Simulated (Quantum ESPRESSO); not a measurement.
# KScSe2 (invented, CuAu-ordered zincblende type): band edges, effective masses and transport

How do electrons and holes move in KScSe2 (invented, CuAu-ordered zincblende type)? Find the band edges, their curvature and the transport coefficients against doping.

Method: DFT PBE, scalar-relativistic, plane waves, SG15 norm-conserving pseudopotentials, in Quantum ESPRESSO 7.5.

## (1) Set-up

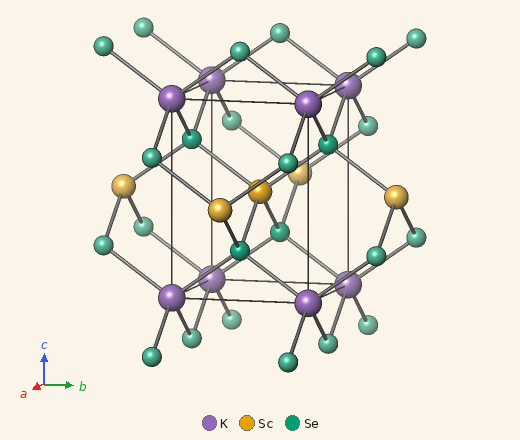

The starting structure, seen slightly off an axis (potassium purple, scandium orange, selenium teal). Some periodic images of atoms are drawn too.

## (2) A first look on a coarse mesh

A coarse mesh with broad smearing shows cheaply whether there is a gap and how far the cell is from rest. The later settings follow from it.

Contents of probe.in:

```
&control
   calculation = 'scf'
   prefix = 'x'
   outdir = './tmp'
   pseudo_dir = './pseudo'
   tprnfor = .true.
   tstress = .true.
   verbosity = 'high'
/
&system
   ibrav = 0
   nat = 4
   ntyp = 3
   ecutwfc = 60.0
   occupations = 'smearing'
   smearing = 'gaussian'
   degauss = 0.01
/
&electrons
   conv_thr = 1.0d-07
   mixing_beta = 0.7
   electron_maxstep = 100
/
ATOMIC_SPECIES
 K      39.0983  K.upf
 Sc     44.9559  Sc.upf
 Se     78.9710  Se.upf
CELL_PARAMETERS angstrom
     4.988790000    0.000000000    0.000000000
     0.000000000    4.988790000    0.000000000
     0.000000000    0.000000000    7.055220000
ATOMIC_POSITIONS crystal
 K      0.000000000   0.000000000   0.000000000
 Sc     0.500000000   0.500000000   0.500000000
 Se     0.000000000   0.500000000   0.250000000
 Se     0.500000000   0.000000000   0.750000000
K_POINTS automatic
 4 4 4 0 0 0
```

The run is started by

```sh
> OMP_NUM_THREADS=1 mpirun -n 4 pw.x -nk 4 -in probe.in > probe.out
```

Log:

```text
Program PWSCF v.7.5

     This program is part of the open-source Quantum ESPRESSO suite
     for quantum simulation of materials; please cite
         "P. Giannozzi et al., J. Phys.:Condens. Matter 21 395502 (2009);
         "P. Giannozzi et al., J. Phys.:Condens. Matter 29 465901 (2017);
         "P. Giannozzi et al., J. Chem. Phys. 152 154105 (2020);
     in publications or presentations arising from this work. More details at

     Message from routine setup:
     using ibrav=0 with symmetry is DISCOURAGED, use correct ibrav instead

     G-vector sticks info
     --------------------
     sticks:   dense  smooth     PW     G-vecs:    dense   smooth      PW
     Sum        1693    1693    489                74469    74469   11427

     Using Slab Decomposition

     bravais-lattice index     =            0
     lattice parameter (alat)  =       9.4274  a.u.
     unit-cell volume          =    1184.9434 (a.u.)^3
     number of atoms/cell      =            4
     number of atomic types    =            3
     number of electrons       =        32.00
     number of Kohn-Sham states=           20
     kinetic-energy cutoff     =      60.0000  Ry
     charge density cutoff     =     240.0000  Ry
     scf convergence threshold =      1.0E-07
     mixing beta               =       0.7000
     number of iterations used =            8  plain     mixing
     Exchange-correlation= PBE
                           (   1   4   3   4   0   0   0)

     celldm(1)=   9.427447  celldm(2)=   0.000000  celldm(3)=   0.000000
     celldm(4)=   0.000000  celldm(5)=   0.000000  celldm(6)=   0.000000

     crystal axes: (cart. coord. in units of alat)
               a(1) = (   1.000000   0.000000   0.000000 )
               a(2) = (   0.000000   1.000000   0.000000 )
               a(3) = (   0.000000   0.000000   1.414215 )

     reciprocal axes: (cart. coord. in units 2 pi/alat)
               b(1) = (  1.000000  0.000000  0.000000 )
               b(2) = (  0.000000  1.000000  0.000000 )
               b(3) = (  0.000000  0.000000  0.707106 )

     PseudoPot. # 1 for K  read from file:
     ./pseudo/K.upf
     Pseudo is Norm-conserving, Zval =  9.0
     Using radial grid of  602 points,  6 beta functions with:
                l(1) =   0
                l(2) =   0
                l(3) =   1
                l(4) =   1
                l(5) =   2
                l(6) =   2

     PseudoPot. # 2 for Sc read from file:
     ./pseudo/Sc.upf
     Pseudo is Norm-conserving, Zval = 11.0
     Using radial grid of  602 points,  6 beta functions with:
                l(1) =   0
                l(2) =   0
                l(3) =   1
                l(4) =   1
                l(5) =   2
                l(6) =   2

     PseudoPot. # 3 for Se read from file:
     ./pseudo/Se.upf
     Pseudo is Norm-conserving, Zval =  6.0
     Using radial grid of  602 points,  6 beta functions with:
                l(1) =   0
                l(2) =   0
                l(3) =   1
                l(4) =   1
                l(5) =   2
                l(6) =   2

     atomic species   valence    mass     pseudopotential
     K                 9.00    39.09830     K ( 1.00)
     Sc               11.00    44.95590     Sc( 1.00)
     Se                6.00    78.97100     Se( 1.00)

      8 Sym. Ops. (no inversion) found

                                    s                        frac. trans.

      isym =  1     identity

 cryst.   s( 1) = (     1          0          0      )
                  (     0          1          0      )
                  (     0          0          1      )

 cart.    s( 1) = (  1.0000000  0.0000000  0.0000000 )
                  (  0.0000000  1.0000000  0.0000000 )
                  (  0.0000000  0.0000000  1.0000000 )

      isym =  2     180 deg rotation - cart. axis [0,0,1]

 cryst.   s( 2) = (    -1          0          0      )
                  (     0         -1          0      )
                  (     0          0          1      )

 cart.    s( 2) = ( -1.0000000  0.0000000  0.0000000 )
                  (  0.0000000 -1.0000000  0.0000000 )
                  (  0.0000000  0.0000000  1.0000000 )

      isym =  3     180 deg rotation - cart. axis [1,1,0]

 cryst.   s( 3) = (     0          1          0      )
                  (     1          0          0      )
                  (     0          0         -1      )

 cart.    s( 3) = (  0.0000000  1.0000000  0.0000000 )
                  (  1.0000000  0.0000000  0.0000000 )
                  (  0.0000000  0.0000000 -1.0000000 )

      isym =  4     180 deg rotation - cart. axis [1,-1,0]

 cryst.   s( 4) = (     0         -1          0      )
                  (    -1          0          0      )
                  (     0          0         -1      )

 cart.    s( 4) = (  0.0000000 -1.0000000  0.0000000 )
                  ( -1.0000000  0.0000000  0.0000000 )
                  (  0.0000000  0.0000000 -1.0000000 )

      isym =  5     inv. 180 deg rotation - cart. axis [0,1,0]

 cryst.   s( 5) = (     1          0          0      )
[...]
cart.    s( 5) = (  1.0000000  0.0000000  0.0000000 )
[...]
isym =  6     inv. 180 deg rotation - cart. axis [1,0,0]

 cryst.   s( 6) = (    -1          0          0      )
[...]
cart.    s( 6) = ( -1.0000000  0.0000000  0.0000000 )
[...]
isym =  7     inv.  90 deg rotation - cart. axis [0,0,-1]

 cryst.   s( 7) = (     0          1          0      )
                  (    -1          0          0      )
                  (     0          0         -1      )

 cart.    s( 7) = (  0.0000000 -1.0000000  0.0000000 )
                  (  1.0000000  0.0000000  0.0000000 )
                  (  0.0000000  0.0000000 -1.0000000 )

      isym =  8     inv.  90 deg rotation - cart. axis [0,0,1]

 cryst.   s( 8) = (     0         -1          0      )
                  (     1          0          0      )
                  (     0          0         -1      )

 cart.    s( 8) = (  0.0000000  1.0000000  0.0000000 )
                  ( -1.0000000  0.0000000  0.0000000 )
                  (  0.0000000  0.0000000 -1.0000000 )

   Cartesian axes

     site n.     atom                  positions (alat units)
         1        K      tau(   1) = (   0.0000000   0.0000000   0.0000000  )
         2        Sc     tau(   2) = (   0.5000000   0.5000000   0.7071073  )
         3        Se     tau(   3) = (   0.0000000   0.5000000   0.3535537  )
         4        Se     tau(   4) = (   0.5000000   0.0000000   1.0606610  )

   Crystallographic axes

[...]
occupation numbers
[...]
0.0000   0.0000   0.0000   0.0000

          k = 0.0000-0.5000 0.1768 (  9284 PWs)   bands (ev):

[...]
2.7683   3.0246   3.0526   3.3090

     occupation numbers
[...]
0.0000   0.0000   0.0000   0.0000

          k = 0.0000-0.5000-0.3536 (  9252 PWs)   bands (ev):

[...]
occupation numbers
[...]
k = 0.2500 0.2500 0.0000 (  9280 PWs)   bands (ev):

[...]
occupation numbers
[...]
k = 0.2500 0.2500 0.1768 (  9291 PWs)   bands (ev):

[...]
occupation numbers
[...]
k = 0.2500 0.2500-0.3536 (  9300 PWs)   bands (ev):

[...]
occupation numbers
[...]
k = 0.2500-0.5000 0.0000 (  9282 PWs)   bands (ev):

[...]
occupation numbers
[...]
k = 0.2500-0.5000 0.1768 (  9280 PWs)   bands (ev):

[...]
occupation numbers
[...]
k = 0.2500-0.5000-0.3536 (  9276 PWs)   bands (ev):

[...]
2.7303   2.8268   2.9883   3.1858

     occupation numbers
[...]
0.0000   0.0000   0.0000   0.0000

          k =-0.5000-0.5000 0.0000 (  9440 PWs)   bands (ev):

[...]
2.7370   2.7370   2.8452   3.1259

     occupation numbers
[...]
0.0000   0.0000   0.0000   0.0000

          k =-0.5000-0.5000 0.1768 (  9292 PWs)   bands (ev):

   -49.4870 -28.0284 -27.9470 -27.9470 -27.3239 -11.0444 -11.0444 -10.8674
    -9.1847  -9.1847  -0.5719   0.0996   0.3140   0.6674   0.6674   1.0249
     2.7186   2.7186   2.8492   3.0571

     occupation numbers
     1.0000   1.0000   1.0000   1.0000   1.0000   1.0000   1.0000   1.0000
     1.0000   1.0000   1.0000   1.0000   1.0000   1.0000   1.0000   1.0000
     0.0000   0.0000   0.0000   0.0000

          k =-0.5000-0.5000-0.3536 (  9296 PWs)   bands (ev):

   -49.4870 -28.0284 -27.9470 -27.9470 -27.3239 -11.0441 -11.0441 -10.8677
    -9.1852  -9.1852  -0.4306  -0.0724   0.5248   0.6558   0.6558   0.7624
     2.7015   2.7015   2.8549   3.0038

     occupation numbers
     1.0000   1.0000   1.0000   1.0000   1.0000   1.0000   1.0000   1.0000
     1.0000   1.0000   1.0000   1.0000   1.0000   1.0000   1.0000   1.0000
     0.0000   0.0000   0.0000   0.0000

     the Fermi energy is     1.9220 ev

!    total energy              =    -186.78751552 Ry
     estimated scf accuracy    <       0.00000003 Ry
     smearing contrib. (-TS)   =      -0.00000000 Ry
     internal energy E=F+TS    =    -186.78751552 Ry

     The total energy is F=E-TS. E is the sum of the following terms:
     one-electron contribution =    -106.07264076 Ry
     hartree contribution      =      56.14472932 Ry
     xc contribution           =     -28.54798833 Ry
     ewald contribution        =    -108.31161575 Ry

     convergence has been achieved in  24 iterations

     Forces acting on atoms (cartesian axes, Ry/au):

     atom    1 type  1   force =     0.00000000    0.00000000    0.00000000
     atom    2 type  2   force =     0.00000000    0.00000000    0.00000000
     atom    3 type  3   force =     0.00000000    0.00000000    0.08741165
     atom    4 type  3   force =     0.00000000    0.00000000   -0.08741165
     The non-local contrib.  to forces
     atom    1 type  1   force =     0.00000000    0.00000000    0.00000000
     atom    2 type  2   force =     0.00000000    0.00000000    0.00000000
     atom    3 type  3   force =     0.00000000    0.00000000    0.23929539
     atom    4 type  3   force =     0.00000000    0.00000000   -0.23929539
     The ionic contribution  to forces
     atom    1 type  1   force =     0.00000000   -0.00000000   -0.00000000
     atom    2 type  2   force =     0.00000000    0.00000000   -0.00000000
     atom    3 type  3   force =    -0.00000000    0.00000000   -0.63692175
     atom    4 type  3   force =     0.00000000    0.00000000    0.63692175
     The local contribution  to forces
     atom    1 type  1   force =     0.00000000    0.00000000    0.00000000
     atom    2 type  2   force =     0.00000000    0.00000000    0.00000000
     atom    3 type  3   force =    -0.00000000    0.00000000    0.48493327
     atom    4 type  3   force =     0.00000000   -0.00000000   -0.48493327
     The core correction contribution to forces
[...]
The Hubbard contrib.    to forces
     atom    1 type  1   force =     0.00000000    0.00000000    0.00000000
     atom    2 type  2   force =     0.00000000    0.00000000    0.00000000
     atom    3 type  3   force =     0.00000000    0.00000000    0.00000000
     atom    4 type  3   force =     0.00000000    0.00000000    0.00000000
     The SCF correction term to forces
     atom    1 type  1   force =    -0.00000000   -0.00000000   -0.00000000
     atom    2 type  2   force =     0.00000000   -0.00000000   -0.00000000
     atom    3 type  3   force =     0.00000000   -0.00000000    0.00010474
     atom    4 type  3   force =     0.00000000    0.00000000   -0.00010474

     Total force =     0.123619     Total SCF correction =     0.000148

     Computing stress (Cartesian axis) and pressure

          total   stress  (Ry/bohr**3)                   (kbar)     P=      -48.07
  -0.00034330  -0.00000000   0.00000000          -50.50       -0.00        0.00
  -0.00000000  -0.00034330   0.00000000           -0.00      -50.50        0.00
   0.00000000   0.00000000  -0.00029371            0.00        0.00      -43.21

     kinetic stress (kbar)   5293.34      0.00      0.00
                                0.00   5293.34      0.00
                                0.00      0.00   5268.65

     local   stress (kbar)  -2238.16      0.00     -0.00
                                0.00  -2238.16      0.00
                               -0.00      0.00  -2100.55

     nonloc. stress (kbar)    125.98      0.00      0.00
                                0.00    125.98      0.00
                                0.00      0.00    133.99

     hartree stress (kbar)   2343.65     -0.00     -0.00
                               -0.00   2343.65     -0.00
                               -0.00     -0.00   2282.79

     exc-cor stress (kbar)  -1110.69      0.00      0.00
                                0.00  -1110.69     -0.00
                                0.00     -0.00  -1110.95

     corecor stress (kbar)      0.00      0.00      0.00
                                0.00      0.00      0.00
                                0.00      0.00      0.00

     ewald   stress (kbar)  -4464.62     -0.00      0.00
                               -0.00  -4464.62      0.00
                                0.00      0.00  -4517.14

     hubbard stress (kbar)      0.00      0.00      0.00
                                0.00      0.00      0.00
                                0.00      0.00      0.00

     DFT-D   stress (kbar)      0.00      0.00      0.00
[...]
XDM     stress (kbar)      0.00      0.00      0.00
[...]
dft-nl  stress (kbar)      0.00      0.00      0.00
                                0.00      0.00      0.00
                                0.00      0.00      0.00

     TS-vdW  stress (kbar)      0.00      0.00      0.00
                                0.00      0.00      0.00
                                0.00      0.00      0.00

     MDB     stress (kbar)      0.00      0.00      0.00
                                0.00      0.00      0.00
                                0.00      0.00      0.00

     3D-RISM stress (kbar)      0.00      0.00      0.00
                                0.00      0.00      0.00
                                0.00      0.00      0.00

     Writing all to output data dir ./tmp/x.save/ :
     XML data file, charge density, pseudopotentials, collected wavefunctions

   JOB DONE.
```

The job ended after 30 s (4 MPI ranks of Arm Neoverse V2, shared host; peak memory 0.13 GiB; 2 min of CPU time).

A gap read on the k-mesh alone can miss the band edges.

This step gave:

| Property | Result |
| --- | --- |
| free energy | -2541.3736 eV |
| energy per atom | -635.3434 eV |
| volume per atom | 43.90 Å³ |
| pressure | -4.807 GPa |
| gap on the ground-state mesh | 1.462 eV |

Force by atom:

| atom | x (eV/Å) | y (eV/Å) | z (eV/Å) | size |
| --- | --- | --- | --- | --- |
| K1 | 0.00 | 0.00 | 0.00 | 0.00 |
| Sc2 | 0.00 | 0.00 | 0.00 | 0.00 |
| Se3 | 0.00 | 0.00 | 2.25 | 2.25 |
| Se4 | 0.00 | 0.00 | -2.25 | 2.25 |

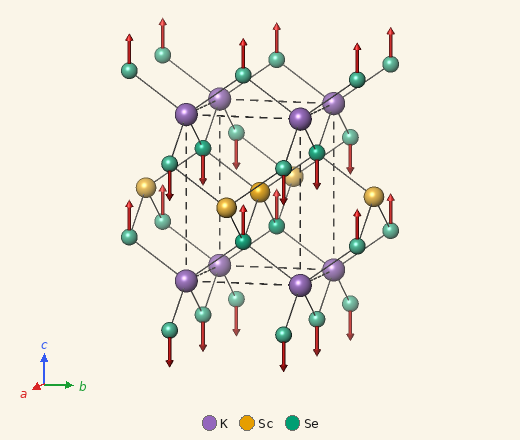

Force as arrows, the longest 2.25 eV/Å. Some periodic images of atoms are drawn too.

The cell starts stretched (-4.8 GPa), and the mesh shows a gap of 1.46 eV.

(Continued in part 2 of 6.)

[Launcher and loader lines and one remark on files are left out of these logs.]

[Logs are printed without paths, hosts, clocks, repeated set-up lines and the standing remarks that a program may print on its own settings, such as how far it seeks lower states.]

[Hosts, paths, dates, database ids (printed as entryN), source tags and the programs' standing remarks are cut or masked in the printed files.]
